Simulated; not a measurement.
**K on Al(100): change of the work function**

Aim: the work function of Al(100) at several coverages of K (hollow site), and the dipole that each adsorbate carries.

Method: plane-wave DFT, RPBE, built-in PAW, in the first sound run; inputs show where later runs differ.

### Step 1. Set-up

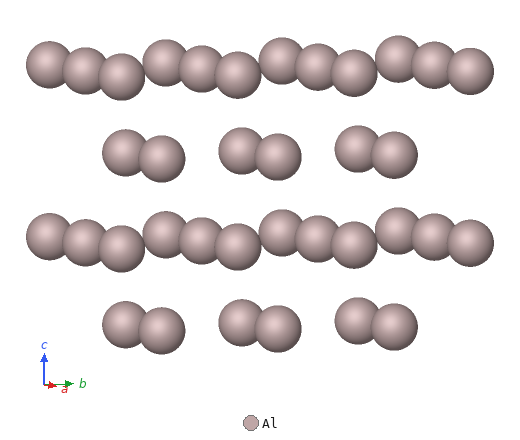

The cell as given, from the side, with the c axis up (aluminium light grey). 2×3×1 cells are drawn. Some periodic images of atoms are drawn too.

The cell holds 4 atoms: 4 Al. Cell: a = 2.864 Å, b = 2.864 Å, c = 24.075 Å, α = 90.0°, β = 90.0°, γ = 90.0°. Vacuum lies along c.

### Step 2. The clean slab

The bare slab comes first, as the zero from which every change is counted. The two lowest layers are held at bulk places and the upper ones relax. The dipole correction removes the false field that a one-sided slab makes across the periodic vacuum, so each face gets a flat vacuum level of its own.

input.yaml

```yaml
crystal:
  lattice:
    - [2.8637824638, 0.0, 0.0]
    - [0.0, 2.8637824638, 0.0]
    - [0.0, 0.0, 24.075]
  atoms:
    - { symbol: Al, position: [0.5, 0.5, 0.3738317757] }
    - { symbol: Al, position: [0.0, 0.0, 0.4579439252] }
    - { symbol: Al, position: [0.5, 0.5, 0.5420560748] }
    - { symbol: Al, position: [0.0, 0.0, 0.6261682243] }
kpoints:
  mp_grid: { grid: [10, 10, 1] }
hamiltonian:
  xc: rpbe
scf:
  occupations: { method: fermi_dirac, width: 0.1 }
  convergence: { dr2_threshold: 1.0e-08 }
efield:
  axis: 3
  dipole_correction: true
  ramp_position: 0.97
  ramp_width: 0.06
relax:
  f_tol: 0.02
  max_steps: 60
  constraints: [{ sites: [0, 1] }]
output:
  write_potential: true
  write_density: true
  volumetric_format: npy
```

Launch:

```console
> dft run input.yaml --threads 4 --pin off --max-ram 6144MiB --backend cpu --events-out ev --progress --plain --runs-dir out
```

Numbers of over 12 decimals in the logs are rounded to 6 here.

The program printed:

```text
Engine: dft, aarch64-unknown-linux-gnu
Pseudopotentials: kind: paw
Pseudopotential: Al, paw, valence charge 3, recommended cutoff 420 eV (normal), Al.paw
Functional definition: RPBE
  parameter kappa = 0.804
  parameter beta = 0.066725
  exchange = rpbe_x(kappa = kappa, mu = beta*pi^2/3)
  correlation = pbe_c(beta = beta)
Crystal: 4 atoms, lattice volume = 197.445 Å³
Basis set: ecut = 420 eV, 3877 PW (Γ), exchange–correlation on 40×40×324 points (8 copies of the dense FFT grid, shifted against one another)
Bands: 10, of which v1, the nominal top of the filled ones, is band 6 counted from 1 (5 counted from 0)
Symmetry: 8 space group operations
k-points: 21 of 100
Non-local potential: Al, projectors of the file, l = 0: 2, l = 1: 2, l = 2: 1
PAW form: soft (Blöchl's): semilocal exchange-correlation on the pseudo side does not see the compensation charge
PAW frozen core: Al, regenerated for the run's functional, and the local potential with it (the file was generated under x = pbe(κ = 0.804, μ = 0.219515), c = pbe(β = 0.066725))
PAW one-centre angular grid: Al, 110 points (default); XC on 64 Gauss nodes
Initial density: superposition of atomic densities (neutral atoms: chi_scale 0, normalization atom), corrected by the library's trained network
Initial wavefunctions: pseudopotential atomic-orbital guess
Functional: x = rpbe, c = pbe(β = 0.066725)
SCF iter   1: F=—  HF=-2160.871320 eV  |F-HF|=—  |Δ(HF+E_count)|=         —  Δρ=1.63e-3  dr2=1.23e-2  ethr=1.77e-3  p=0.000 e·Å  D=4.85e-14 V/Å  ΔV_dip=-0.00 eV  dr2_dipole=1.86e-8  V_vac-E_F(+/−)=4.08/4.08 eV  ⟨swp⟩=7.9  Hψ=1862  notcnv=0
efield: sawtooth ramp at fractional position 0.9700 (set: `efield.ramp_position`, or a place that a band, a saddle search or an elastic batch's reference lends), width 0.0600; the density the first Hamiltonian is built on has a dipole p = 0.000 e·Å; the dipole correction subtracts the counter field D = 4.85e-14 V/Å, which shifts the + side's vacuum level by -0.00 eV against the − side's; the planar-averaged density in the ramp window peaks in size at 7.4e-6 e/Å³
preconditioner: auto → LDOS  [metal: Δε(μ)=0.086 eV  Ē_g=6.213 eV  σ=0.100 eV  W_gap=0.21  n_scr=12 (ndim 8)  ℏωp=9.2 eV  f_vac=0.539  D(μ)=2.16/eV (n_scr^D=10)  β→1.0]
SCF iter   2: F=—  HF=-2160.868648 eV  |F-HF|=—  |Δ(HF+E_count)|=   2.67e-3  Δρ=3.57e-4  dr2=2.47e-4  ethr=1.03e-4  p=0.000 e·Å  D=1.22e-5 V/Å  ΔV_dip=-0.00 eV  dr2_dipole=7.08e-9  V_vac-E_F(+/−)=4.28/4.28 eV  ⟨swp⟩=2.5  Hψ=517  notcnv=0
SCF iter   3: F=—  HF=-2160.868893 eV  |F-HF|=—  |Δ(HF+E_count)|=   2.45e-4  Δρ=9.63e-5  dr2=4.68e-5  ethr=2.06e-6  p=-0.000 e·Å  D=-2.56e-6 V/Å  ΔV_dip=0.00 eV  dr2_dipole=8.38e-10  V_vac-E_F(+/−)=4.28/4.28 eV  ⟨swp⟩=2.3  Hψ=374  notcnv=0
SCF iter   4: F=—  HF=-2160.869091 eV  |F-HF|=—  |Δ(HF+E_count)|=   1.98e-4  Δρ=3.47e-5  dr2=4.49e-6  ethr=3.90e-7  p=0.000 e·Å  D=1.21e-6 V/Å  ΔV_dip=-0.00 eV  dr2_dipole=5.77e-13  V_vac-E_F(+/−)=4.28/4.28 eV  ⟨swp⟩=2.2  Hψ=337  notcnv=0
SCF iter   5: F=—  HF=-2160.869095 eV  |F-HF|=—  |Δ(HF+E_count)|=   3.88e-6  Δρ=7.12e-6  dr2=1.27e-7  ethr=3.74e-8  p=0.000 e·Å  D=6.31e-7 V/Å  ΔV_dip=-0.00 eV  dr2_dipole=3.12e-14  V_vac-E_F(+/−)=4.28/4.28 eV  ⟨swp⟩=2.5  Hψ=370  notcnv=0
SCF iter   6: F=-2160.869095 eV  HF=-2160.869095 eV  |F-HF|=9.39e-9  |Δ(HF+E_count)|=   2.91e-7  Δρ=9.89e-7  dr2=2.26e-9  ethr=8.33e-11  p=-0.000 e·Å  D=-1.56e-7 V/Å  ΔV_dip=0.00 eV  dr2_dipole=8.33e-13  V_vac-E_F(+/−)=4.28/4.28 eV  ⟨swp⟩=10.2  Hψ=1520  notcnv=0
SCF 1 converged in 6 iterations: F = -2160.869095 eV  dr2 = 2.26e-9
  greatest PAW one-centre occupation: 0.470 electrons in one spin orbital (limit 2), on the Al atom at site 3 (counted from 0), in its partial waves of l = 0
relax step   1: F+E_penalty+E_count = -2160.86909535 eV  Δ(F+E_penalty+E_count) = +0.000e0 eV  max|allowed force component| = 2.402e-1 eV/Å  Δτ_max = 0.0000 Å  (6 SCF iters, accepted)
Initial density: handed on by an earlier stage of this run
Initial wavefunctions: those handed on with the density
iter 1 solved again at ethr=8.43e-4 eV; its pass at ethr=3.10e-3 eV (dr2=1.01e-1 eV) is discarded
SCF iter   1: F=—  HF=-2160.906376 eV  |F-HF|=—  |Δ(HF+E_count)|=         —  Δρ=2.50e-3  dr2=9.58e-2  ethr=8.43e-4  p=-0.000 e·Å  D=-1.64e-7 V/Å  ΔV_dip=0.00 eV  dr2_dipole=1.21e-2  V_vac-E_F(+/−)=4.27/4.27 eV  ⟨swp⟩=1.3  Hψ=1602  notcnv=0
efield: sawtooth ramp at fractional position 0.9700 (set: `efield.ramp_position`, or a place that a band, a saddle search or an elastic batch's reference lends), width 0.0600; the density the first Hamiltonian is built on has a dipole p = -0.000 e·Å; the dipole correction subtracts the counter field D = -1.64e-7 V/Å, which shifts the + side's vacuum level by +0.00 eV against the − side's; the planar-averaged density in the ramp window peaks in size at 1.1e-7 e/Å³
preconditioner: auto → LDOS  [metal: Δε(μ)=0.121 eV  Ē_g=6.101 eV  σ=0.100 eV  W_gap=0.29  n_scr=12 (ndim 8)  ℏωp=9.2 eV  f_vac=0.528  D(μ)=2.24/eV (n_scr^D=10)  β→1.0]
SCF iter   2: F=—  HF=-2160.896670 eV  |F-HF|=—  |Δ(HF+E_count)|=   9.71e-3  Δρ=7.50e-4  dr2=1.46e-2  ethr=7.98e-4  p=0.001 e·Å  D=9.99e-4 V/Å  ΔV_dip=-0.02 eV  dr2_dipole=4.05e-3  V_vac-E_F(+/−)=4.25/4.27 eV  ⟨swp⟩=2.0  Hψ=269  notcnv=0
SCF iter   3: F=—  HF=-2160.896089 eV  |F-HF|=—  |Δ(HF+E_count)|=   5.81e-4  Δρ=2.38e-4  dr2=3.79e-4  ethr=1.21e-4  p=0.001 e·Å  D=1.03e-3 V/Å  ΔV_dip=-0.02 eV  dr2_dipole=4.43e-5  V_vac-E_F(+/−)=4.24/4.26 eV  ⟨swp⟩=1.7  Hψ=292  notcnv=0
SCF iter   4: F=—  HF=-2160.896143 eV  |F-HF|=—  |Δ(HF+E_count)|=   5.35e-5  Δρ=4.80e-5  dr2=3.31e-5  ethr=3.16e-6  p=0.001 e·Å  D=8.31e-4 V/Å  ΔV_dip=-0.02 eV  dr2_dipole=1.37e-6  V_vac-E_F(+/−)=4.24/4.26 eV  ⟨swp⟩=2.3  Hψ=357  notcnv=0
SCF iter   5: F=—  HF=-2160.896364 eV  |F-HF|=—  |Δ(HF+E_count)|=   2.21e-4  Δρ=1.27e-5  dr2=2.73e-6  ethr=2.76e-7  p=0.001 e·Å  D=9.18e-4 V/Å  ΔV_dip=-0.02 eV  dr2_dipole=4.67e-7  V_vac-E_F(+/−)=4.24/4.26 eV  ⟨swp⟩=2.0  Hψ=315  notcnv=0
SCF iter   6: F=—  HF=-2160.896364 eV  |F-HF|=—  |Δ(HF+E_count)|=   3.42e-7  Δρ=2.45e-6  dr2=5.11e-8  ethr=2.28e-8  p=0.001 e·Å  D=9.46e-4 V/Å  ΔV_dip=-0.02 eV  dr2_dipole=3.43e-9  V_vac-E_F(+/−)=4.23/4.26 eV  ⟨swp⟩=1.9  Hψ=286  notcnv=0
SCF iter   7: F=-2160.896364 eV  HF=-2160.896364 eV  |F-HF|=7.82e-9  |Δ(HF+E_count)|=   5.02e-8  Δρ=6.42e-7  dr2=1.53e-9  ethr=8.33e-11  p=0.001 e·Å  D=9.60e-4 V/Å  ΔV_dip=-0.02 eV  dr2_dipole=3.90e-11  V_vac-E_F(+/−)=4.23/4.26 eV  ⟨swp⟩=9.9  Hψ=1471  notcnv=0
SCF 2 converged in 7 iterations: F = -2160.896364 eV  dr2 = 1.53e-9
  greatest PAW one-centre occupation: 0.472 electrons in one spin orbital (limit 2), on the Al atom at site 3 (counted from 0), in its partial waves of l = 0
relax step   2: F+E_penalty+E_count = -2160.89636437 eV  Δ(F+E_penalty+E_count) = -2.727e-2 eV  max|allowed force component| = 2.516e-2 eV/Å  Δτ_max = 0.1949 Å  (7 SCF iters, accepted)
SCF iter   1: F=—  HF=-2160.896593 eV  |F-HF|=—  |Δ(HF+E_count)|=         —  Δρ=2.58e-4  dr2=9.40e-4  ethr=9.47e-5  p=0.001 e·Å  D=9.60e-4 V/Å  ΔV_dip=-0.02 eV  dr2_dipole=1.52e-4  V_vac-E_F(+/−)=4.23/4.26 eV  ⟨swp⟩=2.0  Hψ=748  notcnv=0
efield: sawtooth ramp at fractional position 0.9700 (set: `efield.ramp_position`, or a place that a band, a saddle search or an elastic batch's reference lends), width 0.0600; the density the first Hamiltonian is built on has a dipole p = 0.001 e·Å; the dipole correction subtracts the counter field D = 9.60e-4 V/Å, which shifts the + side's vacuum level by -0.02 eV against the − side's; the planar-averaged density in the ramp window peaks in size at 6.8e-8 e/Å³
preconditioner: auto → LDOS  [metal: Δε(μ)=0.146 eV  Ē_g=6.123 eV  σ=0.100 eV  W_gap=0.34  n_scr=12 (ndim 8)  ℏωp=9.2 eV  f_vac=0.532  D(μ)=2.22/eV (n_scr^D=10)  β→1.0]
SCF iter   2: F=—  HF=-2160.896472 eV  |F-HF|=—  |Δ(HF+E_count)|=   1.21e-4  Δρ=7.31e-5  dr2=1.19e-4  ethr=7.84e-6  p=0.001 e·Å  D=8.81e-4 V/Å  ΔV_dip=-0.02 eV  dr2_dipole=3.14e-5  V_vac-E_F(+/−)=4.24/4.26 eV  ⟨swp⟩=2.4  Hψ=469  notcnv=0
SCF iter   3: F=—  HF=-2160.896470 eV  |F-HF|=—  |Δ(HF+E_count)|=   2.16e-6  Δρ=2.23e-5  dr2=3.29e-6  ethr=9.95e-7  p=0.001 e·Å  D=8.61e-4 V/Å  ΔV_dip=-0.02 eV  dr2_dipole=2.89e-7  V_vac-E_F(+/−)=4.24/4.26 eV  ⟨swp⟩=1.5  Hψ=262  notcnv=0
SCF iter   4: F=—  HF=-2160.896670 eV  |F-HF|=—  |Δ(HF+E_count)|=   2.00e-4  Δρ=5.24e-6  dr2=2.26e-7  ethr=2.74e-8  p=0.001 e·Å  D=8.88e-4 V/Å  ΔV_dip=-0.02 eV  dr2_dipole=7.15e-9  V_vac-E_F(+/−)=4.24/4.26 eV  ⟨swp⟩=2.2  Hψ=366  notcnv=0
SCF iter   5: F=—  HF=-2160.896670 eV  |F-HF|=—  |Δ(HF+E_count)|=   5.24e-8  Δρ=1.37e-6  dr2=1.91e-8  ethr=1.88e-9  p=0.001 e·Å  D=8.93e-4 V/Å  ΔV_dip=-0.02 eV  dr2_dipole=1.25e-9  V_vac-E_F(+/−)=4.24/4.26 eV  ⟨swp⟩=2.5  Hψ=337  notcnv=0
SCF iter   6: F=-2160.896670 eV  HF=-2160.896670 eV  |F-HF|=5.16e-9  |Δ(HF+E_count)|=   1.49e-8  Δρ=5.01e-7  dr2=1.31e-9  ethr=8.33e-11  p=0.001 e·Å  D=8.92e-4 V/Å  ΔV_dip=-0.02 eV  dr2_dipole=6.05e-11  V_vac-E_F(+/−)=4.24/4.26 eV  ⟨swp⟩=9.0  Hψ=1327  notcnv=0
SCF 3 converged in 6 iterations: F = -2160.896670 eV  dr2 = 1.31e-9
relax step   3: F+E_penalty+E_count = -2160.89666972 eV  Δ(F+E_penalty+E_count) = -3.053e-4 eV  max|allowed force component| = 3.446e-3 eV/Å  Δτ_max = 0.0199 Å  (6 SCF iters, accepted)
NSCF: frozen V_eff on 21 k-points
the band table was solved once a step of the walk had ended and its energy, with any forces and stress, was formed, with the checks that follow a solve (2247 applications of the Hamiltonian). They found nothing against the state; the energy, forces and stress were not computed again (output.eigenvalues in the input reference)
SCF converged after 6 iterations
Free energy (F): -2160.896670 eV
Harris-Foulkes:  -2160.896670 eV  (|F-HF|=5.16e-9)
Internal energy: -2160.827069 eV  (E = F + TS)
E sigma→0 (E₀):  -2160.861870 eV
Entropy (-TS):   -0.069600 eV (-17.400 meV/atom)
Fermi energy:    -0.077863 eV
Dipole field:    D = 0.000902 V/Å  (p = 0.000984 e·Å, saw-weighted, corrected)
Work function:   Φ+ = 4.2378 eV   Φ− = 4.2595 eV
Levels:          The Fermi level and band energies are counted from a zero that moves with the ramp; work functions are not
--- Per-component energies (eV) ---
  E_band       = -48.728439
  E_kinetic    = 84.604190
  E_local      = -2681.527283  (includes V_loc(G=0)·N_el)
  E_nonlocal   = 40.382795
  E_hartree    = 1315.928625
  E_xc         = -155.908807
  E_vxc        = -110.628438  (∫ρ·V_xc dr)
  E_paw        = -1880.007599  (= ΣΔE_a)
  E_vpaw       = -13.416056  (= ΣTr[D̂ρ^β])
  E_aug_tail   = -0.000005  (compensation charges beyond the density's cutoff)
  E_efield     = 0.000000  (sawtooth field / dipole correction)
  E_vefield    = -0.000752  (∫n·V_field dr)
  E_ewald      = 1115.770060
  E_core_change = -0.069045  (= ΣΔE_core)
  E_smearing   = -0.069600  (= −TS)
  E_closure    = 0.000000  (closes the sum)
  Σ components = -2160.896670   (vs F -2160.896670, Δ=0.00e0)
--- Forces (eV/Å), atoms counted from 1 ---
  atom   1  Al    -0.00000000     0.00000000    -0.21747042
  atom   2  Al     0.00000000     0.00000000     0.21302298
  atom   3  Al     0.00000000     0.00000000     0.00100078
  atom   4  Al    -0.00000000     0.00000000     0.00344603
  max |Σ_I F_I| component: 6.24e-7 eV/Å
--- Band table (eV; the first three rows and the last of 21) ---
  k-point 0: bands = ["-10.5050", "-9.2435", "-7.1224", "-4.4367", "-2.1255", "1.2038", "3.2299", "4.0536", "4.3877", "5.7260"]
  k-point 1: bands = ["-10.3251", "-9.0649", "-6.9456", "-4.2608", "-1.9577", "1.3668", "3.3071", "3.4055", "4.2358", "4.4231"]
  k-point 2: bands = ["-9.7867", "-8.5304", "-6.4165", "-3.7351", "-1.4564", "0.5460", "1.7447", "1.9142", "3.7982", "3.9537"]
  k-point 20: bands = ["-2.3658", "-2.3658", "-1.2099", "-1.2099", "-1.0407", "-0.9773", "0.2665", "0.3256", "0.7963", "0.7963"]
--- Relaxed structure (3 steps of the walk, 3 accepted, 0 SCFs on fresh bases) ---
  F+E_penalty+E_count = -2160.89666972 eV   max|allowed force component| = 3.446e-3 eV/Å
  atoms:
    - { symbol: Al, position: [0.5, 0.5, 0.373832] }
    - { symbol: Al, position: [0.0, 0.0, 0.457944] }
    - { symbol: Al, position: [0.5, 0.5, 0.546336] }
    - { symbol: Al, position: [0, 0.0, 0.633438] }
```

It took 11 s on 4 threads of Arm Neoverse N1, shared host; peak memory 0.38 GiB.

The steps of the relaxation:

```
step  energy less that of the first step (eV)  largest force component (eV/Å)
   1                                   0.0000                          0.2402
   2                                  -0.0273                          0.0252
   3                                  -0.0276                          0.0034
```

The run keeps the 8 symmetry operations that it works with, so distortions that break them were not tested.

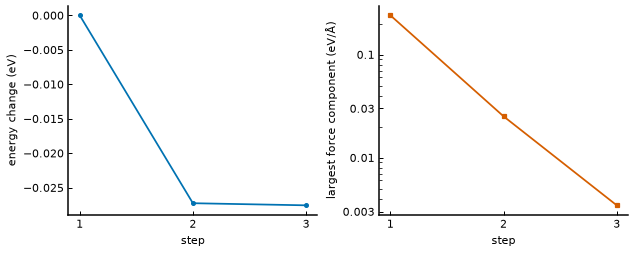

Energy and largest force along the relaxation.

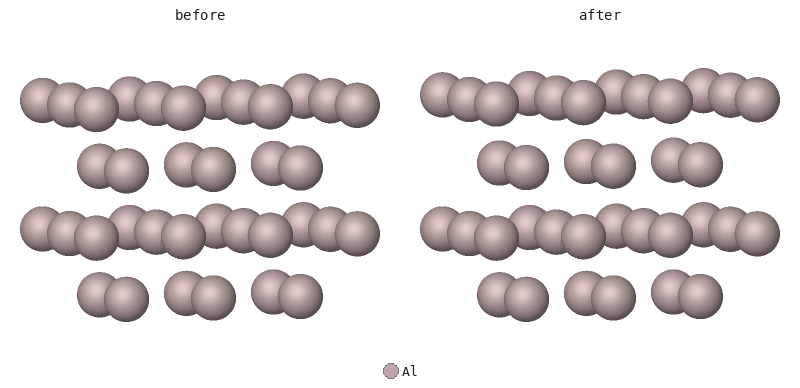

The structure before and after the relaxation, drawn at the same scale.

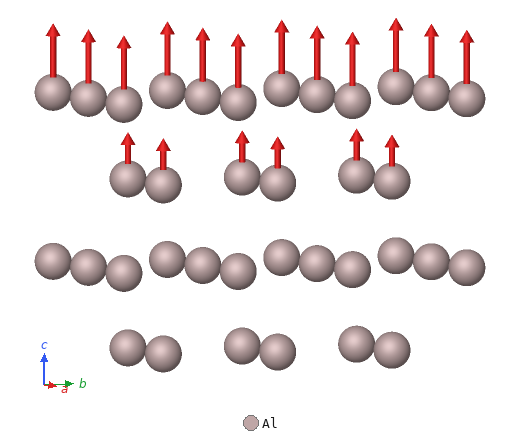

Displacements in the relaxation, exaggerated; the longest in the cell stands for 0.18 Å. 2×3×1 cells are drawn. Some periodic images of atoms are drawn too.

The atoms that moved most (Å):

```
atom     dx     dy     dz  length
 Al4  0.000  0.000  0.175   0.175
 Al3  0.000  0.000  0.103   0.103
```

The relaxed structure:

```xyz
4
Lattice="2.8638 0.0000 0.0000 0.0000 2.8638 0.0000 0.0000 0.0000 24.0750" Properties=species:S:1:pos:R:3
Al    1.4319    1.4319    9.0000
Al    0.0000    0.0000   11.0250
Al    1.4319    1.4319   13.1530
Al    0.0000    0.0000   15.2500
```

This step gave:

```yaml
energy_at_zero_smearing: -2160.8619 eV
work_function_upper_face: 4.238 eV
work_function_lower_face: 4.260 eV
dipole_along_the_normal: 9.84e-4 e·Å
step_between_the_vacuum_levels: -0.02172 eV
```

Running mean over 2.025 Å of the planar mean; the ramp of the sawtooth is left out. Table of electron's electrostatic potential energy less the Fermi level by z:

```
z (Å)  electron's electrostatic potential energy less the Fermi level (eV)
    4                                                                 4.26
    6                                                                 4.19
    8                                                               -0.506
   10                                                                -4.61
   12                                                                -4.25
   14                                                                -4.30
   16                                                                -1.68
   18                                                                 4.12
   20                                                                 4.24
```

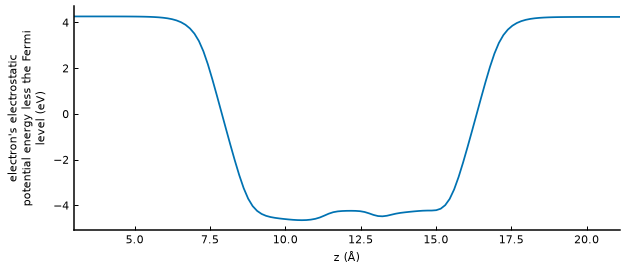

Electron's electrostatic potential energy less the Fermi level against z.

The relaxation took 3 steps and lowered the energy by 0.028 eV; the largest force on the free atoms ends at 0.0034 eV/Å.

The work function of the upper face is 4.24 eV.

[end of part 1 of 5]

[Logs are printed without paths, hosts, clocks, repeated set-up lines and the standing remarks that a program may print on its own settings, such as how far it seeks lower states.]

[Hosts, paths, dates, database ids (printed as entryN), source tags and the programs' standing remarks are cut or masked in the printed files.]

[Maps of the electrostatic potential energy from the program leave out the sawtooth potential of an applied field or a dipole correction, so their vacuum need not be flat; planar profiles and work functions include it.]
